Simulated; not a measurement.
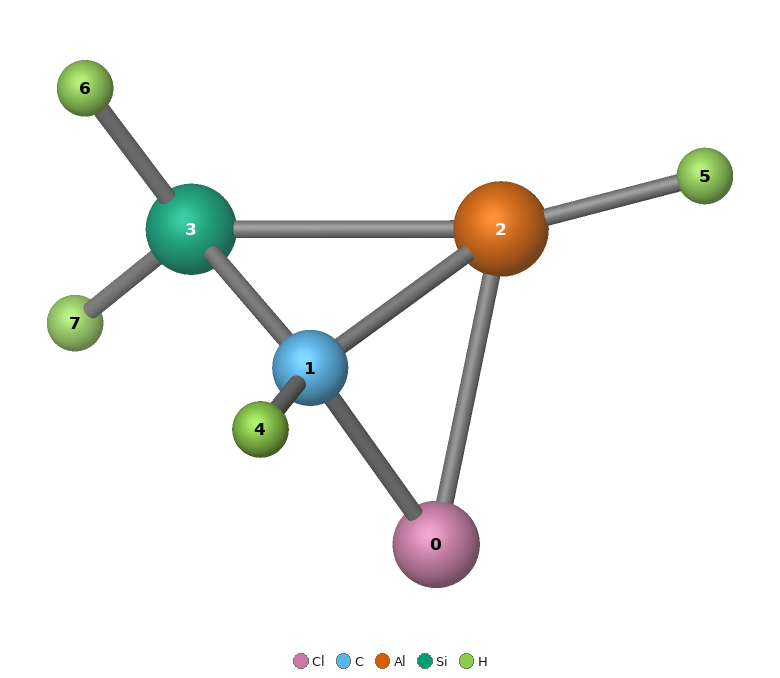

Starting geometry of the run. Atoms are numbered from 0, in the order of the input.

The calculation was set up as follows.

```yaml
crystal:
  periodic: [false, false, false]
  atoms:
    - {symbol: Cl, position_ang: [-1.764472, 0.889488, 0.366684]}
    - {symbol: C, position_ang: [-0.278500, 0.502584, -0.700580]}
    - {symbol: Al, position_ang: [0.511441, 0.801436, 1.075465]}
    - {symbol: Si, position_ang: [0.301165, -1.209409, -0.094219]}
    - {symbol: H, position_ang: [-0.476413, 0.882300, -1.696751]}
    - {symbol: H, position_ang: [1.001607, 1.991099, 1.981204]}
    - {symbol: H, position_ang: [1.473068, -1.580086, -0.937326]}
    - {symbol: H, position_ang: [-0.675693, -2.334414, -0.050276]}
basis:
  gaussian: {orbitals: "6-31G*"}
hamiltonian: {xc: {name: BLYP}}
md: {timestep: 1 fs, n_steps: 20, ensemble: nvt_langevin, temperature: 700, initial_velocities: maxwell_boltzmann, friction: 0.01, seed: 237}
```

It was started with:

```sh
dft run in.yaml --threads 2 --pin off --events-out ev --progress --plain --max-ram 4352MiB
```

What the program printed (its end):

```
mean field -28095.04338672 eV, -1032.4738009574 hartree, gradient 1.3e-5 eV, S^2 0.000000; 1 other end points of the search recorded, 0 dependent functions left out
the calculation of the forces begins
reference -28095.04373828 eV, -1032.4738138772 hartree; 27, 27 occupied and 53, 53 virtual orbitals, 976 factors
md step    20: t =    20.00 fs  T =   412.2 K  F+E_penalty+E_count = -28095.04338672 eV  E_kin = 0.426282 eV  (28 SCF iters)
Total energy: -28095.04373828 eV, -1032.4738138772 hartree
Atom 0 at    -1.771984     0.957658     0.260867 Å, force    -0.100359    -0.105481     0.269520 eV/Å
Atom 1 at    -0.089269     0.529768    -0.753257 Å, force    -0.744011     1.579890    -1.626741 eV/Å
Atom 2 at     0.467363     0.759205     1.139913 Å, force     0.358041     0.962166     0.392886 eV/Å
Atom 3 at     0.303751    -1.212280    -0.083819 Å, force    -1.015970    -0.913418     0.056093 eV/Å
Atom 4 at    -0.415019     1.036420    -1.742236 Å, force     0.964082    -1.000869     1.180629 eV/Å
Atom 5 at     0.956370     1.998990     2.044263 Å, force    -0.095332    -0.301284    -0.066585 eV/Å
Atom 6 at     1.432094    -1.915995    -0.736282 Å, force     0.293989     0.001883    -0.255010 eV/Å
Atom 7 at    -0.954462    -2.054907    -0.100368 Å, force     0.339560    -0.222888     0.049208 eV/Å
Dipole moment:     0.161580    -0.030699    -0.041576 e Å
```

The calculation finished and met its thresholds.

The run behind this (8 atoms in its input) took 30 s on 2 threads of Arm Neoverse V2. The host was shared, so the time is rough. The program was a development build.
